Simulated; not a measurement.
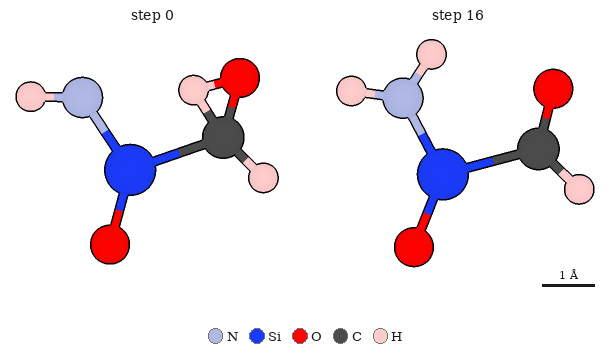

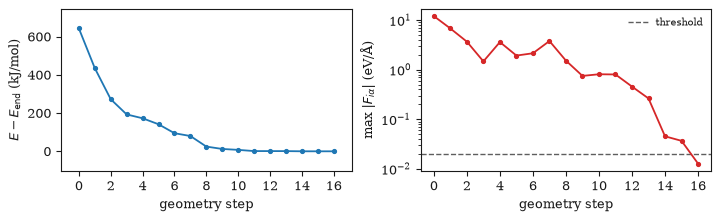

First and last geometry of a relaxation of CH3NO2Si, with the history of the run. A ball-and-stick model, seen face on.

The run was meant to prepare an end point of a later path (hydrogen shift) calculation, from a guessed geometry; whether the relaxed structure still is that end point isn't judged here.

Method: RKS CAM-B3LYP-D4/def2-SVP.

Input file:
```yaml
crystal:
  periodic: [false, false, false]
  atoms:
    - { symbol: "N", position_ang: [-0.76178, 0.89772, 0.8266] }
    - { symbol: Si, position_ang: [-0.25593, -0.66166, 0.41643] }
    - { symbol: O, position_ang: [-0.57825, -2.006, 1.01268] }
    - { symbol: C, position_ang: [0.90886, -0.4008, -1.08192] }
    - { symbol: O, position_ang: [1.17346, 0.66979, -1.5664] }
    - { symbol: H, position_ang: [-1.39019, 1.11053, 1.58266] }
    - { symbol: H, position_ang: [0.59645, 0.61437, -0.8371] }
    - { symbol: H, position_ang: [1.35552, -1.32197, -1.51074] }
basis:
  gaussian: { orbitals: def2-SVP }
hamiltonian:
  xc: cam_b3lyp
  dispersion: d4
relax:
  f_tol: 0.02
  max_steps: 50
output:
  orbitals: {}
```

Run as
```bash
dft run input.yaml --threads 2 --pin off --max-ram 3072MiB --backend cpu --events-out ev --progress --plain --runs-dir out
```

Did the run converge, and what did it change?

It converged. The atom that moves furthest after the best rigid fit is H7 (1.48 Å). Largest moves by element: H 1.48 Å, N 0.30 Å, C 0.30 Å, O 0.27 Å, Si 0.17 Å. Some distances before and after: C4–H7 1.090 → 2.782 Å, O5–H7 0.932 → 2.464 Å, N1–H7 2.166 → 1.016 Å, Si2–H7 1.981 → 2.348 Å. New bonds form: N1–H7 (2.17 → 1.02 Å). Bonds break: C4–H7 (1.09 → 2.78 Å), O5–H7 (0.93 → 2.46 Å). Bond angles that change, for instance: Si2–C4–O5 124.7° → 118.7°, Si2–C4–H8 115.7° → 120.4°, O3–Si2–C4 124.2° → 126.5°. After 16 geometry steps the energy has fallen by 643.3 kJ/mol. Largest force component: 12 eV/Å at the start, 0.013 eV/Å at the end.

| step | E − E(0), kJ/mol | largest force component, eV/Å |
| --- | --- | --- |
| 0 | 0.00 | 12.0389 |
| 1 | -208.04 | 6.7826 |
| 2 | -370.73 | 3.6744 |
| 3 | -450.22 | 1.4716 |
| 4 | -470.38 | 3.6087 |
| 5 | -501.73 | 1.9275 |
| 6 | -548.55 | 2.1462 |
| 7 | -563.27 | 3.7869 |
| 8 | -618.51 | 1.5234 |
| 9 | -630.96 | 0.7501 |
| 10 | -635.74 | 0.8093 |
| 11 | -642.05 | 0.8020 |
| 12 | -642.15 | 0.4566 |
| 13 | -642.24 | 0.2633 |
| 14 | -643.18 | 0.0454 |
| 15 | -643.27 | 0.0368 |
| 16 | -643.27 | 0.0128 |

The CAM-B3LYP-D4/def2-SVP relaxation behind this (8 atoms in its input) took 36 s (wall time) on 2 threads of Intel Xeon Platinum 8488C (Sapphire Rapids), with a peak memory of 0.23 GiB. The host was shared, so the time is rough. The program was a development build.
